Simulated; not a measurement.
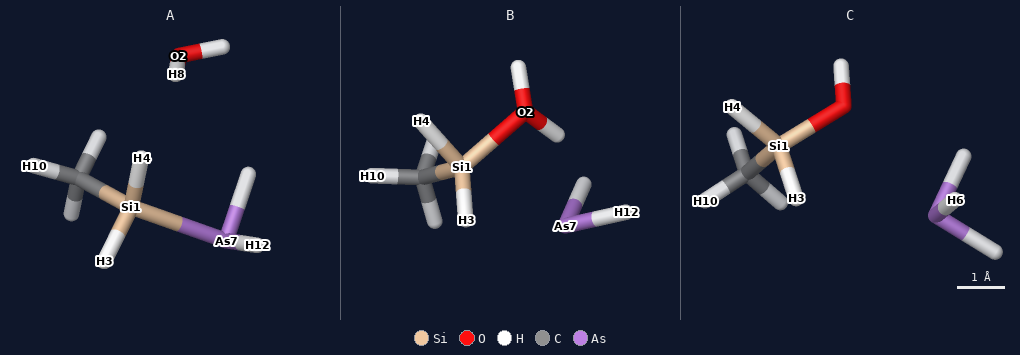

Three geometries of CH₉AsOSi: a saddle point and the two minima that it joins, in shuffled order. Style: stick. Shown from a free direction. Sticks join atoms that are closer than about 1.2 times the sum of their covalent radii (a little more with hydrogen).

Stationary points at PBE0-D4/def2-TZVP, single-point energies with CCSD(T)/CBS (def2-TZVPP where no basis is named). The energies are electronic, without zero-point or thermal terms, and both ends are the minima reached downhill from the saddle, with any fragments still in contact. CCSD(T)/CBS stands for a frozen-core estimate: MP2 correlation extrapolated from def2-TZVPP and def2-QZVPP, CCSD(T) minus MP2 from the smaller set.

> Identify the saddle point and describe the reaction.

Frame B is the saddle point. Counted by bonded pieces, C holds AsH₃ + CH₆OSi and A holds CH₇AsSi + H₂O. From C over the saddle to A, bonds form: As–Si (3.93 → 2.86 → 2.37 Å), H–O (3.16 → 1.05 → 0.96 Å). Bonds break: O–Si (1.66 → 1.83 → 3.53 Å), As–H (1.52 → 2.13 → 4.19 Å). The saddle has one imaginary mode, 375i cm⁻¹. With CCSD(T)/CBS the barrier is 48.2 kcal/mol from C and 34.6 kcal/mol from A, and A lies 13.6 kcal/mol above C.

Time and hardware: 3 of the runs behind this (PBE0-D4/def2-TZVP vibrational analysis; inputs of 13 atoms) took 1.9 to 2.1 min of wall time each, on 8 threads of Arm Neoverse V2. Launch command: `dft run in.yaml --threads 8 --pin off --events-out ev --progress --plain --max-ram 19148MiB`. The hosts were shared, so the times are rough. The program was a development build.
